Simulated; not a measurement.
## CH$_{7}$AlN$_{2}$: molecular dynamics (part 1 of 4)

- system: CH$_{7}$AlN$_{2}$
- method: RKS B3LYP-D4/6-31G*

It belongs to a series of runs on one base structure; here: dynamics from the highest image of the converged band. Figures and captions count atoms from 1; the log counts them from 0 in places.

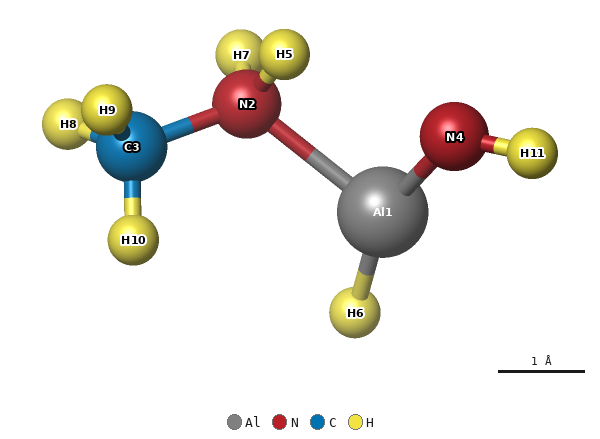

Fig. 1: The input geometry (ball-and-stick view, seen at a tilt; atoms are numbered from 1 in the order of the input). Sticks mark near contacts.

The input:
```yaml
crystal:
  periodic: [false, false, false]
  atoms:
    - { symbol: Al, position_ang: [-0.617992, -0.285856, 1.414319] }
    - { symbol: "N", position_ang: [0.498722, -0.35462, -0.282143] }
    - { symbol: C, position_ang: [-0.101396, 0.07695, -1.578583] }
    - { symbol: "N", position_ang: [0.387872, 0.861909, 2.169481] }
    - { symbol: H, position_ang: [1.145856, 0.347954, 0.102853] }
    - { symbol: H, position_ang: [-1.860419, -1.254746, 1.194868] }
    - { symbol: H, position_ang: [1.027859, -1.217316, -0.397637] }
    - { symbol: H, position_ang: [0.064617, -0.680802, -2.347222] }
    - { symbol: H, position_ang: [0.344786, 1.017837, -1.907586] }
    - { symbol: H, position_ang: [-1.178757, 0.220198, -1.463541] }
    - { symbol: H, position_ang: [0.288951, 1.268391, 3.095291] }
basis:
  gaussian: { orbitals: "6-31G*" }
hamiltonian:
  xc: b3lyp
  dispersion: d4
md:
  timestep: 0.5
  n_steps: 200
  ensemble: nve
  temperature: 100.0
  initial_velocities: maxwell_boltzmann
  seed: 4961
```

Hardware: 2 threads of Intel Xeon (Sapphire Rapids), 16 GiB of memory available, shared host.

Launched with:
```bash
dft run input.yaml --threads 2 --pin off --max-ram 3072MiB --backend cpu --events-out ev --progress --plain --runs-dir out
```

Log:
```
Engine: dft, x86_64-unknown-linux-gnu
Functional definition: B3LYP
  parameter a0 = 0.2
  parameter ax = 0.72
  parameter ac = 0.81
  exchange = (1 - a0 - ax)*slater_x + ax*b88_x + a0*exact_x
  correlation = (1 - ac)*vwn_rpa_c + ac*lyp_c
892 factors; integrals over basis functions are off by at most 4.1e-4 eV
mean field evaluation 1: about -10711.5863 eV, gradient 8.5e1 eV
mean field evaluation 2: about -10621.0425 eV, gradient 1.5e2 eV
mean field evaluation 4: about -10726.8096 eV, gradient 1.8e1 eV
mean field evaluation 8: about -10727.4943 eV, gradient 4.2e-1 eV
mean field evaluation 16: about -10727.5064 eV, gradient 8.3e-5 eV
mean field -10727.50643026 eV, -394.2285899469 hartree, gradient 8.3e-5 eV, S^2 0.000000; 0 other end points of the search recorded, 0 dependent functions left out
the calculation of the forces begins
reference -10727.50667976 eV, -394.2285991159 hartree; 20, 20 occupied and 58, 58 virtual orbitals, 892 factors
md step     0: t =     0.00 fs  T =   100.0 K  F+E_penalty+E_count = -10727.80156178 eV  E_kin = 0.116334 eV  conserved = -10727.68522778 eV  (26 SCF iters)
these checks for a lower state are left out or cut short: starts, cluster_reference, orbital_swaps, neighbouring_geometries, increment
892 factors; integrals over basis functions are off by at most 4.0e-4 eV
mean field -10727.50432401 eV, -394.2285125438 hartree, gradient 8.3e-6 eV, S^2 0.000000; 0 other end points of the search recorded, 0 dependent functions left out
the calculation of the forces begins
reference -10727.50457358 eV, -394.2285217153 hartree; 20, 20 occupied and 58, 58 virtual orbitals, 892 factors
md step     1: t =     0.50 fs  T =    98.1 K  F+E_penalty+E_count = -10727.79938348 eV  E_kin = 0.114182 eV  conserved = -10727.68520174 eV  (24 SCF iters)
[... from here on the SCF iterations and repeated set-up lines of each step are left out, up to the last step ...]
md step     2: t =     1.00 fs  T =    93.0 K  F+E_penalty+E_count = -10727.79332622 eV  E_kin = 0.108195 eV  conserved = -10727.68513088 eV  (24 SCF iters)
md step     3: t =     1.50 fs  T =    85.5 K  F+E_penalty+E_count = -10727.78450077 eV  E_kin = 0.099465 eV  conserved = -10727.68503551 eV  (25 SCF iters)
md step     4: t =     2.00 fs  T =    76.9 K  F+E_penalty+E_count = -10727.77439782 eV  E_kin = 0.089453 eV  conserved = -10727.68494439 eV  (24 SCF iters)
md step     5: t =     2.50 fs  T =    68.4 K  F+E_penalty+E_count = -10727.76444352 eV  E_kin = 0.079560 eV  conserved = -10727.68488317 eV  (25 SCF iters)
md step     6: t =     3.00 fs  T =    60.8 K  F+E_penalty+E_count = -10727.75560116 eV  E_kin = 0.070737 eV  conserved = -10727.68486453 eV  (25 SCF iters)
md step     7: t =     3.50 fs  T =    54.4 K  F+E_penalty+E_count = -10727.74817524 eV  E_kin = 0.063292 eV  conserved = -10727.68488309 eV  (24 SCF iters)
md step     8: t =     4.00 fs  T =    49.0 K  F+E_penalty+E_count = -10727.74188919 eV  E_kin = 0.056970 eV  conserved = -10727.68491947 eV  (24 SCF iters)
md step     9: t =     4.50 fs  T =    44.0 K  F+E_penalty+E_count = -10727.73618113 eV  E_kin = 0.051231 eV  conserved = -10727.68495021 eV  (24 SCF iters)
md step    10: t =     5.00 fs  T =    39.2 K  F+E_penalty+E_count = -10727.73057013 eV  E_kin = 0.045613 eV  conserved = -10727.68495739 eV  (25 SCF iters)
md step    11: t =     5.50 fs  T =    34.4 K  F+E_penalty+E_count = -10727.72493495 eV  E_kin = 0.039999 eV  conserved = -10727.68493569 eV  (24 SCF iters)
md step    12: t =     6.00 fs  T =    29.8 K  F+E_penalty+E_count = -10727.71960207 eV  E_kin = 0.034709 eV  conserved = -10727.68489257 eV  (24 SCF iters)
md step    13: t =     6.50 fs  T =    26.1 K  F+E_penalty+E_count = -10727.71523421 eV  E_kin = 0.030390 eV  conserved = -10727.68484402 eV  (24 SCF iters)
md step    14: t =     7.00 fs  T =    23.9 K  F+E_penalty+E_count = -10727.71258472 eV  E_kin = 0.027777 eV  conserved = -10727.68480765 eV  (25 SCF iters)
md step    15: t =     7.50 fs  T =    23.6 K  F+E_penalty+E_count = -10727.71222015 eV  E_kin = 0.027423 eV  conserved = -10727.68479708 eV  (24 SCF iters)
md step    16: t =     8.00 fs  T =    25.3 K  F+E_penalty+E_count = -10727.71430525 eV  E_kin = 0.029487 eV  conserved = -10727.68481795 eV  (23 SCF iters)
md step    17: t =     8.50 fs  T =    28.9 K  F+E_penalty+E_count = -10727.71851384 eV  E_kin = 0.033647 eV  conserved = -10727.68486656 eV  (24 SCF iters)
md step    18: t =     9.00 fs  T =    33.7 K  F+E_penalty+E_count = -10727.72408566 eV  E_kin = 0.039154 eV  conserved = -10727.68493128 eV  (23 SCF iters)
md step    19: t =     9.50 fs  T =    38.7 K  F+E_penalty+E_count = -10727.73000905 eV  E_kin = 0.045013 eV  conserved = -10727.68499576 eV  (25 SCF iters)
md step    20: t =    10.00 fs  T =    43.2 K  F+E_penalty+E_count = -10727.73527794 eV  E_kin = 0.050235 eV  conserved = -10727.68504340 eV  (24 SCF iters)
md step    21: t =    10.50 fs  T =    46.5 K  F+E_penalty+E_count = -10727.73915410 eV  E_kin = 0.054092 eV  conserved = -10727.68506167 eV  (28 SCF iters)
md step    22: t =    11.00 fs  T =    48.4 K  F+E_penalty+E_count = -10727.74136246 eV  E_kin = 0.056316 eV  conserved = -10727.68504602 eV  (24 SCF iters)
md step    23: t =    11.50 fs  T =    49.1 K  F+E_penalty+E_count = -10727.74215985 eV  E_kin = 0.057158 eV  conserved = -10727.68500180 eV  (25 SCF iters)
md step    24: t =    12.00 fs  T =    49.3 K  F+E_penalty+E_count = -10727.74224755 eV  E_kin = 0.057304 eV  conserved = -10727.68494351 eV  (25 SCF iters)
md step    25: t =    12.50 fs  T =    49.6 K  F+E_penalty+E_count = -10727.74254242 eV  E_kin = 0.057652 eV  conserved = -10727.68489072 eV  (25 SCF iters)
md step    26: t =    13.00 fs  T =    50.7 K  F+E_penalty+E_count = -10727.74387153 eV  E_kin = 0.059010 eV  conserved = -10727.68486154 eV  (25 SCF iters)
md step    27: t =    13.50 fs  T =    53.1 K  F+E_penalty+E_count = -10727.74669210 eV  E_kin = 0.061826 eV  conserved = -10727.68486601 eV  (24 SCF iters)
md step    28: t =    14.00 fs  T =    56.8 K  F+E_penalty+E_count = -10727.75093891 eV  E_kin = 0.066037 eV  conserved = -10727.68490157 eV  (23 SCF iters)
md step    29: t =    14.50 fs  T =    61.1 K  F+E_penalty+E_count = -10727.75605949 eV  E_kin = 0.071104 eV  conserved = -10727.68495538 eV  (24 SCF iters)
md step    30: t =    15.00 fs  T =    65.5 K  F+E_penalty+E_count = -10727.76121430 eV  E_kin = 0.076205 eV  conserved = -10727.68500921 eV  (23 SCF iters)
md step    31: t =    15.50 fs  T =    69.2 K  F+E_penalty+E_count = -10727.76555645 eV  E_kin = 0.080509 eV  conserved = -10727.68504736 eV  (23 SCF iters)
md step    32: t =    16.00 fs  T =    71.7 K  F+E_penalty+E_count = -10727.76847666 eV  E_kin = 0.083415 eV  conserved = -10727.68506172 eV  (23 SCF iters)
md step    33: t =    16.50 fs  T =    72.8 K  F+E_penalty+E_count = -10727.76973247 eV  E_kin = 0.084679 eV  conserved = -10727.68505324 eV  (23 SCF iters)
md step    34: t =    17.00 fs  T =    72.6 K  F+E_penalty+E_count = -10727.76943985 eV  E_kin = 0.084411 eV  conserved = -10727.68502928 eV  (23 SCF iters)
md step    35: t =    17.50 fs  T =    71.3 K  F+E_penalty+E_count = -10727.76796221 eV  E_kin = 0.082962 eV  conserved = -10727.68499975 eV  (24 SCF iters)
md step    36: t =    18.00 fs  T =    69.4 K  F+E_penalty+E_count = -10727.76575643 eV  E_kin = 0.080783 eV  conserved = -10727.68497365 eV  (25 SCF iters)
md step    37: t =    18.50 fs  T =    67.3 K  F+E_penalty+E_count = -10727.76323046 eV  E_kin = 0.078273 eV  conserved = -10727.68495709 eV  (24 SCF iters)
md step    38: t =    19.00 fs  T =    65.1 K  F+E_penalty+E_count = -10727.76064478 eV  E_kin = 0.075692 eV  conserved = -10727.68495308 eV  (24 SCF iters)
md step    39: t =    19.50 fs  T =    62.8 K  F+E_penalty+E_count = -10727.75806559 eV  E_kin = 0.073105 eV  conserved = -10727.68496101 eV  (24 SCF iters)
md step    40: t =    20.00 fs  T =    60.5 K  F+E_penalty+E_count = -10727.75536953 eV  E_kin = 0.070391 eV  conserved = -10727.68497811 eV  (25 SCF iters)
md step    41: t =    20.50 fs  T =    57.8 K  F+E_penalty+E_count = -10727.75229193 eV  E_kin = 0.067294 eV  conserved = -10727.68499834 eV  (24 SCF iters)
md step    42: t =    21.00 fs  T =    54.6 K  F+E_penalty+E_count = -10727.74852139 eV  E_kin = 0.063508 eV  conserved = -10727.68501363 eV  (24 SCF iters)
md step    43: t =    21.50 fs  T =    50.6 K  F+E_penalty+E_count = -10727.74383003 eV  E_kin = 0.058815 eV  conserved = -10727.68501483 eV  (24 SCF iters)
md step    44: t =    22.00 fs  T =    45.7 K  F+E_penalty+E_count = -10727.73821527 eV  E_kin = 0.053220 eV  conserved = -10727.68499529 eV  (24 SCF iters)
md step    45: t =    22.50 fs  T =    40.4 K  F+E_penalty+E_count = -10727.73200040 eV  E_kin = 0.047046 eV  conserved = -10727.68495441 eV  (27 SCF iters)
md step    46: t =    23.00 fs  T =    35.2 K  F+E_penalty+E_count = -10727.72583611 eV  E_kin = 0.040935 eV  conserved = -10727.68490064 eV  (24 SCF iters)
md step    47: t =    23.50 fs  T =    30.7 K  F+E_penalty+E_count = -10727.72056786 eV  E_kin = 0.035718 eV  conserved = -10727.68484938 eV  (24 SCF iters)
md step    48: t =    24.00 fs  T =    27.7 K  F+E_penalty+E_count = -10727.71699741 eV  E_kin = 0.032180 eV  conserved = -10727.68481735 eV  (24 SCF iters)
md step    49: t =    24.50 fs  T =    26.5 K  F+E_penalty+E_count = -10727.71562570 eV  E_kin = 0.030810 eV  conserved = -10727.68481535 eV  (23 SCF iters)
md step    50: t =    25.00 fs  T =    27.2 K  F+E_penalty+E_count = -10727.71648669 eV  E_kin = 0.031643 eV  conserved = -10727.68484342 eV  (24 SCF iters)
md step    51: t =    25.50 fs  T =    29.4 K  F+E_penalty+E_count = -10727.71914558 eV  E_kin = 0.034255 eV  conserved = -10727.68489106 eV  (24 SCF iters)
md step    52: t =    26.00 fs  T =    32.6 K  F+E_penalty+E_count = -10727.72285958 eV  E_kin = 0.037918 eV  conserved = -10727.68494191 eV  (25 SCF iters)
md step    53: t =    26.50 fs  T =    36.0 K  F+E_penalty+E_count = -10727.72683099 eV  E_kin = 0.041851 eV  conserved = -10727.68498018 eV  (24 SCF iters)
md step    54: t =    27.00 fs  T =    39.1 K  F+E_penalty+E_count = -10727.73045463 eV  E_kin = 0.045459 eV  conserved = -10727.68499572 eV  (24 SCF iters)
md step    55: t =    27.50 fs  T =    41.7 K  F+E_penalty+E_count = -10727.73347954 eV  E_kin = 0.048493 eV  conserved = -10727.68498629 eV  (24 SCF iters)
md step    56: t =    28.00 fs  T =    43.9 K  F+E_penalty+E_count = -10727.73604706 eV  E_kin = 0.051090 eV  conserved = -10727.68495748 eV  (25 SCF iters)
md step    57: t =    28.50 fs  T =    46.1 K  F+E_penalty+E_count = -10727.73860666 eV  E_kin = 0.053687 eV  conserved = -10727.68492002 eV  (25 SCF iters)
md step    58: t =    29.00 fs  T =    48.9 K  F+E_penalty+E_count = -10727.74174209 eV  E_kin = 0.056854 eV  conserved = -10727.68488774 eV  (24 SCF iters)
md step    59: t =    29.50 fs  T =    52.5 K  F+E_penalty+E_count = -10727.74595180 eV  E_kin = 0.061078 eV  conserved = -10727.68487414 eV  (24 SCF iters)
md step    60: t =    30.00 fs  T =    57.2 K  F+E_penalty+E_count = -10727.75143978 eV  E_kin = 0.066552 eV  conserved = -10727.68488813 eV  (23 SCF iters)
md step    61: t =    30.50 fs  T =    62.8 K  F+E_penalty+E_count = -10727.75797793 eV  E_kin = 0.073048 eV  conserved = -10727.68493042 eV  (24 SCF iters)
md step    62: t =    31.00 fs  T =    68.7 K  F+E_penalty+E_count = -10727.76489292 eV  E_kin = 0.079900 eV  conserved = -10727.68499296 eV  (25 SCF iters)
md step    63: t =    31.50 fs  T =    74.0 K  F+E_penalty+E_count = -10727.77119782 eV  E_kin = 0.086138 eV  conserved = -10727.68505946 eV  (24 SCF iters)
md step    64: t =    32.00 fs  T =    78.0 K  F+E_penalty+E_count = -10727.77584830 eV  E_kin = 0.090738 eV  conserved = -10727.68511055 eV  (24 SCF iters)
md step    65: t =    32.50 fs  T =    79.9 K  F+E_penalty+E_count = -10727.77804655 eV  E_kin = 0.092916 eV  conserved = -10727.68513017 eV  (25 SCF iters)
md step    66: t =    33.00 fs  T =    79.4 K  F+E_penalty+E_count = -10727.77748799 eV  E_kin = 0.092376 eV  conserved = -10727.68511238 eV  (25 SCF iters)
md step    67: t =    33.50 fs  T =    76.8 K  F+E_penalty+E_count = -10727.77445010 eV  E_kin = 0.089386 eV  conserved = -10727.68506440 eV  (25 SCF iters)
md step    68: t =    34.00 fs  T =    72.8 K  F+E_penalty+E_count = -10727.76967733 eV  E_kin = 0.084673 eV  conserved = -10727.68500453 eV  (27 SCF iters)
md step    69: t =    34.50 fs  T =    68.0 K  F+E_penalty+E_count = -10727.76409768 eV  E_kin = 0.079143 eV  conserved = -10727.68495463 eV  (24 SCF iters)
md step    70: t =    35.00 fs  T =    63.2 K  F+E_penalty+E_count = -10727.75848430 eV  E_kin = 0.073553 eV  conserved = -10727.68493094 eV  (23 SCF iters)
md step    71: t =    35.50 fs  T =    58.7 K  F+E_penalty+E_count = -10727.75320503 eV  E_kin = 0.068268 eV  conserved = -10727.68493704 eV  (24 SCF iters)
md step    72: t =    36.00 fs  T =    54.3 K  F+E_penalty+E_count = -10727.74816566 eV  E_kin = 0.063203 eV  conserved = -10727.68496283 eV  (24 SCF iters)
md step    73: t =    36.50 fs  T =    49.8 K  F+E_penalty+E_count = -10727.74296338 eV  E_kin = 0.057973 eV  conserved = -10727.68499022 eV  (24 SCF iters)
md step    74: t =    37.00 fs  T =    44.8 K  F+E_penalty+E_count = -10727.73717011 eV  E_kin = 0.052169 eV  conserved = -10727.68500067 eV  (24 SCF iters)
md step    75: t =    37.50 fs  T =    39.2 K  F+E_penalty+E_count = -10727.73061991 eV  E_kin = 0.045637 eV  conserved = -10727.68498311 eV  (25 SCF iters)
md step    76: t =    38.00 fs  T =    33.2 K  F+E_penalty+E_count = -10727.72358154 eV  E_kin = 0.038643 eV  conserved = -10727.68493813 eV  (24 SCF iters)
md step    77: t =    38.50 fs  T =    27.4 K  F+E_penalty+E_count = -10727.71675489 eV  E_kin = 0.031879 eV  conserved = -10727.68487639 eV  (25 SCF iters)
md step    78: t =    39.00 fs  T =    22.6 K  F+E_penalty+E_count = -10727.71110379 eV  E_kin = 0.026289 eV  conserved = -10727.68481524 eV  (24 SCF iters)
md step    79: t =    39.50 fs  T =    19.6 K  F+E_penalty+E_count = -10727.70758637 eV  E_kin = 0.022814 eV  conserved = -10727.68477224 eV  (25 SCF iters)
md step    80: t =    40.00 fs  T =    19.0 K  F+E_penalty+E_count = -10727.70687657 eV  E_kin = 0.022116 eV  conserved = -10727.68476021 eV  (24 SCF iters)
md step    81: t =    40.50 fs  T =    21.0 K  F+E_penalty+E_count = -10727.70916206 eV  E_kin = 0.024379 eV  conserved = -10727.68478348 eV  (23 SCF iters)
md step    82: t =    41.00 fs  T =    25.1 K  F+E_penalty+E_count = -10727.71407725 eV  E_kin = 0.029241 eV  conserved = -10727.68483642 eV  (23 SCF iters)
md step    83: t =    41.50 fs  T =    30.8 K  F+E_penalty+E_count = -10727.72078904 eV  E_kin = 0.035883 eV  conserved = -10727.68490591 eV  (24 SCF iters)
md step    84: t =    42.00 fs  T =    37.2 K  F+E_penalty+E_count = -10727.72820477 eV  E_kin = 0.043230 eV  conserved = -10727.68497474 eV  (24 SCF iters)
md step    85: t =    42.50 fs  T =    43.2 K  F+E_penalty+E_count = -10727.73524332 eV  E_kin = 0.050217 eV  conserved = -10727.68502671 eV  (25 SCF iters)
md step    86: t =    43.00 fs  T =    48.2 K  F+E_penalty+E_count = -10727.74109173 eV  E_kin = 0.056041 eV  conserved = -10727.68505085 eV  (25 SCF iters)
md step    87: t =    43.50 fs  T =    51.9 K  F+E_penalty+E_count = -10727.74537609 eV  E_kin = 0.060331 eV  conserved = -10727.68504480 eV  (24 SCF iters)
md step    88: t =    44.00 fs  T =    54.3 K  F+E_penalty+E_count = -10727.74819601 eV  E_kin = 0.063180 eV  conserved = -10727.68501567 eV  (24 SCF iters)
md step    89: t =    44.50 fs  T =    55.9 K  F+E_penalty+E_count = -10727.75001149 eV  E_kin = 0.065034 eV  conserved = -10727.68497768 eV  (24 SCF iters)
md step    90: t =    45.00 fs  T =    57.1 K  F+E_penalty+E_count = -10727.75142073 eV  E_kin = 0.066474 eV  conserved = -10727.68494685 eV  (24 SCF iters)
md step    91: t =    45.50 fs  T =    58.4 K  F+E_penalty+E_count = -10727.75291155 eV  E_kin = 0.067977 eV  conserved = -10727.68493482 eV  (28 SCF iters)
md step    92: t =    46.00 fs  T =    59.9 K  F+E_penalty+E_count = -10727.75468368 eV  E_kin = 0.069740 eV  conserved = -10727.68494325 eV  (23 SCF iters)
md step    93: t =    46.50 fs  T =    61.6 K  F+E_penalty+E_count = -10727.75661619 eV  E_kin = 0.071651 eV  conserved = -10727.68496489 eV  (24 SCF iters)
md step    94: t =    47.00 fs  T =    63.1 K  F+E_penalty+E_count = -10727.75838085 eV  E_kin = 0.073394 eV  conserved = -10727.68498688 eV  (23 SCF iters)
md step    95: t =    47.50 fs  T =    64.2 K  F+E_penalty+E_count = -10727.75964087 eV  E_kin = 0.074644 eV  conserved = -10727.68499731 eV  (23 SCF iters)
md step    96: t =    48.00 fs  T =    64.7 K  F+E_penalty+E_count = -10727.76023418 eV  E_kin = 0.075243 eV  conserved = -10727.68499072 eV  (23 SCF iters)
md step    97: t =    48.50 fs  T =    64.7 K  F+E_penalty+E_count = -10727.76025831 eV  E_kin = 0.075288 eV  conserved = -10727.68497016 eV  (24 SCF iters)
md step    98: t =    49.00 fs  T =    64.5 K  F+E_penalty+E_count = -10727.76002784 eV  E_kin = 0.075083 eV  conserved = -10727.68494445 eV  (23 SCF iters)
md step    99: t =    49.50 fs  T =    64.5 K  F+E_penalty+E_count = -10727.75993903 eV  E_kin = 0.075015 eV  conserved = -10727.68492416 eV  (24 SCF iters)
md step   100: t =    50.00 fs  T =    64.8 K  F+E_penalty+E_count = -10727.76030818 eV  E_kin = 0.075391 eV  conserved = -10727.68491692 eV  (24 SCF iters)
md step   101: t =    50.50 fs  T =    65.6 K  F+E_penalty+E_count = -10727.76125018 eV  E_kin = 0.076325 eV  conserved = -10727.68492545 eV  (24 SCF iters)
md step   102: t =    51.00 fs  T =    66.8 K  F+E_penalty+E_count = -10727.76263268 eV  E_kin = 0.077685 eV  conserved = -10727.68494776 eV  (24 SCF iters)
md step   103: t =    51.50 fs  T =    68.0 K  F+E_penalty+E_count = -10727.76410493 eV  E_kin = 0.079126 eV  conserved = -10727.68497856 eV  (23 SCF iters)
md step   104: t =    52.00 fs  T =    68.9 K  F+E_penalty+E_count = -10727.76517946 eV  E_kin = 0.080168 eV  conserved = -10727.68501132 eV  (24 SCF iters)
md step   105: t =    52.50 fs  T =    69.0 K  F+E_penalty+E_count = -10727.76533804 eV  E_kin = 0.080299 eV  conserved = -10727.68503911 eV  (24 SCF iters)
```

Timing: the B3LYP-D4/6-31G* dynamics run behind this (11 atoms in its input) took 4.5 min (wall time) on 2 threads of Intel Xeon Platinum 8488C (Sapphire Rapids). The machine was shared, so the time is rough. The program was a development build.
